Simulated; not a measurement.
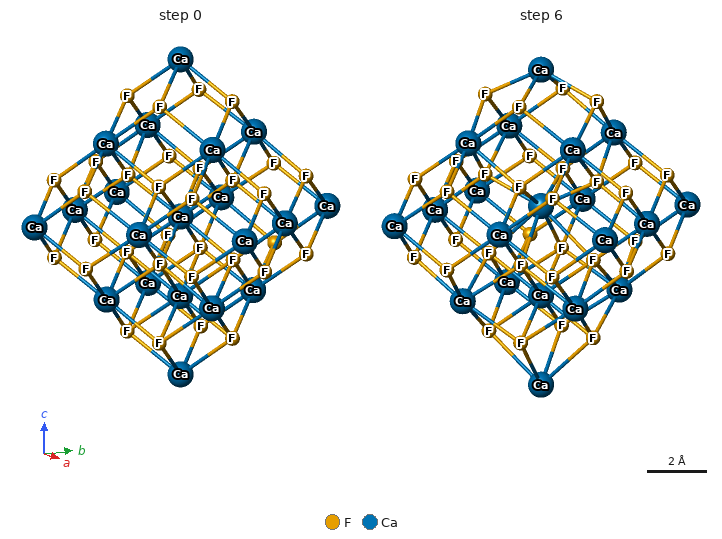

The structure of a defect cell of composition F$_{64}$Ca$_{33}$ before (left) and after (right) a relaxation, at one scale.

Style: ball-and-stick. Shown: the atoms within 5.8 Å of the atom that moves most (axes of the cell of the calculation (origin shifted)), slightly off an axis.

The atoms of the start lie slightly off their symmetric places, so part of the fall in energy undoes that.

All numbers below come from DFT, PBEsol, PAW, plane waves. Settings: plane-wave cutoff 420 eV; k-point mesh 1 × 1 × 1; mesh shifted by (0.25, 0.25, 0.25); collinear spin; atoms relaxed in a fixed cell; force threshold 0.03 eV/Å; at most 80 steps.

### Summarise the run.

The energy falls by 1.592 eV per cell of the calculation in 6 geometry steps. The largest force component goes from 2.4 to 0.019 eV/Å. The atom that moves furthest is a Ca atom (0.36 Å along +c). Largest moves by element: Ca 0.36 Å, F 0.15 Å. The cell doesn't change. Some distances before and after: Ca–Ca 2.697 → 3.074 Å, Ca–Ca 2.735 → 3.075 Å, Ca–F 2.329 → 2.571 Å, Ca–Ca 2.663 → 2.903 Å. Bond angles that change, for instance: Ca–F–Ca 111.2° → 101.6°, Ca–F–Ca 109.2° → 118.6°, Ca–F–Ca 111.5° → 102.6°.

Run time: the PBEsol relaxation behind this (97 atoms in its input) took 9.4 s of wall time on one NVIDIA GB200 GPU, with 8 threads of Arm Neoverse V2. Command: `dft run in.yaml --threads 8 --pin off --max-ram 118750MiB --runs-dir r --events-out ev --progress --plain --backend cuda --devices 0, --max-vram 170GiB`. The host was shared with other jobs. The program was a development build.
